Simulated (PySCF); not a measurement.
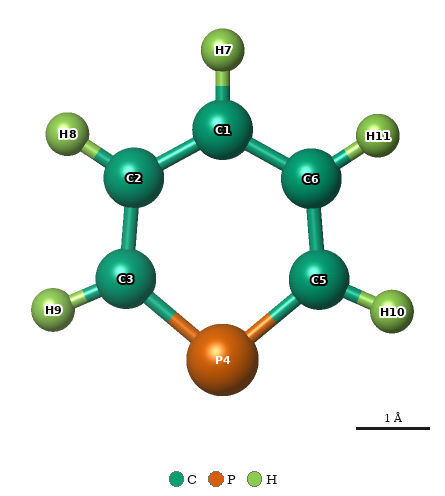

Figure 1. The structure as given in the input (ball-and-stick view, seen on its broad side; atoms are numbered from 1 in the order of the input). Bond lengths as drawn: C–C 1.39 to 1.40 Å, C–H 1.09 to 1.10 Å and C–P 1.74 Å.

**C₅H₅P: one change and its effect**

System: C₅H₅P (phosphabenzene), SMILES c1ccpcc1.
Method of run 1: GIAO PBE0/STO-3G NMR shielding, non-relativistic, gas phase (PySCF 2.14.0).

The geometry comes from this level: PBE0-D3(BJ)/def2-SVP. Text and figures count atoms from 1; the logs count them from 0 in places.

Input, run 1:
```
{"job": {"kind": "nmr", "xc": "PBE0", "basis": "STO-3G", "pop": true}, "charge": 0, "multiplicity": 1}
C     -0.166082     1.158389    -0.039137
C     -1.369081     0.452575     0.004577
C     -1.436779    -0.935660     0.069418
P     -0.070243    -2.008661     0.106481
C      1.228845    -0.855797     0.042937
C      1.078083     0.525608    -0.020460
H     -0.198817     2.249520    -0.089639
H     -2.303750     1.022720    -0.013229
H     -2.428048    -1.401536     0.100055
H      2.246262    -1.262017     0.053248
H      1.976353     1.150672    -0.057363
```

The first line tells a small driver script what to run in PySCF; the rest is the geometry in Å.

Launched with:
```bash
OMP_NUM_THREADS=1 python <driver script> task.json out
```

Hardware: 1 CPU thread, shared host.

Output (run 1):
```
coarse grid: 10160 points
cycle   1  E = -528.3515213478  dE =  7.924e-01  |g| = 1.704e-01  |ddm| = 4.744e+00
cycle   2  E = -528.3531831723  dE = -1.662e-03  |g| = 1.626e-01  |ddm| = 4.703e-01
cycle   3  E = -528.3612050102  dE = -8.022e-03  |g| = 4.790e-02  |ddm| = 2.907e-01
cycle   4  E = -528.3620384315  dE = -8.334e-04  |g| = 6.073e-03  |ddm| = 8.296e-02
cycle   5  E = -528.3620493543  dE = -1.092e-05  |g| = 3.348e-03  |ddm| = 1.300e-02
cycle   6  E = -528.3620529268  dE = -3.573e-06  |g| = 3.256e-04  |ddm| = 4.686e-03
final grid: 94832 points
cycle   7  E = -528.3342423664  dE = -5.069e-07  |g| = 5.215e-03  |ddm| = 1.558e-02
cycle   8  E = -528.3342287010  dE =  1.367e-05  |g| = 7.832e-03  |ddm| = 2.115e-02
cycle   9  E = -528.3342528283  dE = -2.413e-05  |g| = 4.237e-04  |ddm| = 1.320e-02
cycle  10  E = -528.3342528903  dE = -6.199e-08  |g| = 1.224e-04  |ddm| = 7.559e-04
cycle  11  E = -528.3342528947  dE = -4.396e-09  |g| = 2.196e-05  |ddm| = 1.574e-04
cycle  12  E = -528.3342528948  dE = -1.164e-10  |g| = 1.106e-05  |ddm| = 3.532e-05
converged SCF energy = -528.3342528948

GIAO shielding tensors (ppm)
atom      isotropic    diamagn.    paramagn.     s11        s22        s33       span
  0 C      126.082     253.776    -127.694     52.726    102.879    222.641    169.915
  1 C      124.233     253.296    -129.063     42.943    105.445    224.311    181.368
  2 C       94.394     255.130    -160.736    -47.978    100.330    230.830    278.808
  3 P      230.324     955.947    -725.623   -180.843    170.034    701.782    882.625
  4 C       94.476     255.439    -160.963    -47.734    100.304    230.859    278.594
  5 C      124.207     253.672    -129.464     42.861    105.464    224.296    181.435
  6 H       25.379      31.230      -5.851     21.248     27.336     27.553      6.305
  7 H       25.139      30.604      -5.466     21.043     26.829     27.544      6.501
  8 H       23.747      30.279      -6.532     21.097     22.192     27.953      6.855
  9 H       23.752      30.681      -6.928     21.111     22.190     27.956      6.844
 10 H       25.137      31.042      -5.905     21.050     26.824     27.538      6.488
```

For run 2 the input was changed thus:
```diff
-"basis": "STO-3G"
+"basis": "6-31G"
```

What does this change do to the results?

The total energy of run 2 is 3820.5 kcal/mol lower, which measures the change of settings and not a stability. The HOMO goes from −4.68 to −7.09 eV. The LUMO goes from 1.83 to −1.23 eV. The dipole moment goes from 0.28 to 2.16 D. Of all shieldings, the largest change is that of C3 and C5, by −53.2 ppm. The SCF takes 14 iterations against 12. The basis functions go from 39 to 68.

Output (run 2):
```
coarse grid: 10160 points
cycle   1  E = -534.4634799148  dE =  9.282e-01  |g| = 2.591e-01  |ddm| = 3.495e+00
cycle   2  E = -534.4599438987  dE =  3.536e-03  |g| = 2.791e-01  |ddm| = 5.705e-01
cycle   3  E = -534.4823369333  dE = -2.239e-02  |g| = 5.661e-02  |ddm| = 4.493e-01
cycle   4  E = -534.4835032023  dE = -1.166e-03  |g| = 1.601e-02  |ddm| = 1.345e-01
cycle   5  E = -534.4835857828  dE = -8.258e-05  |g| = 8.044e-03  |ddm| = 3.314e-02
cycle   6  E = -534.4836036816  dE = -1.790e-05  |g| = 7.913e-04  |ddm| = 9.255e-03
cycle   7  E = -534.4836038758  dE = -1.942e-07  |g| = 3.007e-04  |ddm| = 2.303e-03
final grid: 94832 points
cycle   8  E = -534.4225874117  dE = -7.493e-06  |g| = 7.924e-03  |ddm| = 2.011e-02
cycle   9  E = -534.4225602532  dE =  2.716e-05  |g| = 1.188e-02  |ddm| = 2.639e-02
cycle  10  E = -534.4226070590  dE = -4.681e-05  |g| = 9.108e-04  |ddm| = 1.878e-02
cycle  11  E = -534.4226073644  dE = -3.054e-07  |g| = 2.531e-04  |ddm| = 1.688e-03
cycle  12  E = -534.4226073813  dE = -1.693e-08  |g| = 6.398e-05  |ddm| = 3.371e-04
cycle  13  E = -534.4226073824  dE = -1.086e-09  |g| = 2.145e-05  |ddm| = 8.956e-05
cycle  14  E = -534.4226073826  dE = -1.235e-10  |g| = 9.290e-06  |ddm| = 3.678e-05
converged SCF energy = -534.4226073826

GIAO shielding tensors (ppm)
atom      isotropic    diamagn.    paramagn.     s11        s22        s33       span
  0 C       74.050     256.560    -182.510    -20.333     51.246    191.238    211.571
  1 C       72.002     255.880    -183.878    -30.824     53.876    192.955    223.779
  2 C       41.206     264.809    -223.603   -117.748     45.865    195.501    313.249
  3 P      188.088     969.693    -781.606   -103.421     59.241    608.443    711.863
  4 C       41.292     264.498    -223.205   -117.498     45.862    195.513    313.011
  5 C       71.972     256.162    -184.191    -30.913     53.885    192.942    223.855
  6 H       24.905      29.753      -4.849     21.813     25.702     27.200      5.387
  7 H       24.459      29.343      -4.884     20.975     25.282     27.121      6.146
  8 H       23.199      30.459      -7.260     20.762     21.483     27.353      6.591
  9 H       23.205      30.750      -7.545     20.777     21.481     27.357      6.580
 10 H       24.458      29.767      -5.308     20.984     25.274     27.116      6.132
```

The two runs side by side:

| quantity | run 1 | run 2 |
| --- | --- | --- |
| outcome | converged | converged |
| total energy (hartree) | −528.334253 | −534.422607 |
| HOMO (eV) | −4.68 | −7.09 |
| LUMO (eV) | 1.83 | −1.23 |
| dipole moment (D) | 0.28 | 2.16 |
| shielding of C1 (ppm) | 126.1 | 74.1 |
| shielding of C2 (ppm) | 124.2 | 72.0 |
| shielding of C3 (ppm) | 94.4 | 41.2 |
| shielding of P4 (ppm) | 230.3 | 188.1 |
| shielding of C5 (ppm) | 94.5 | 41.3 |
| shielding of C6 (ppm) | 124.2 | 72.0 |
| shielding of H8 (ppm) | 25.1 | 24.5 |
| SCF iterations | 12 | 14 |
| basis functions | 39 | 68 |
| wall time (shared host) | 2.5 s | 5.1 s |

Hardware used for the timed runs behind this: one thread of AMD EPYC 7R43. The machines were shared with other jobs.
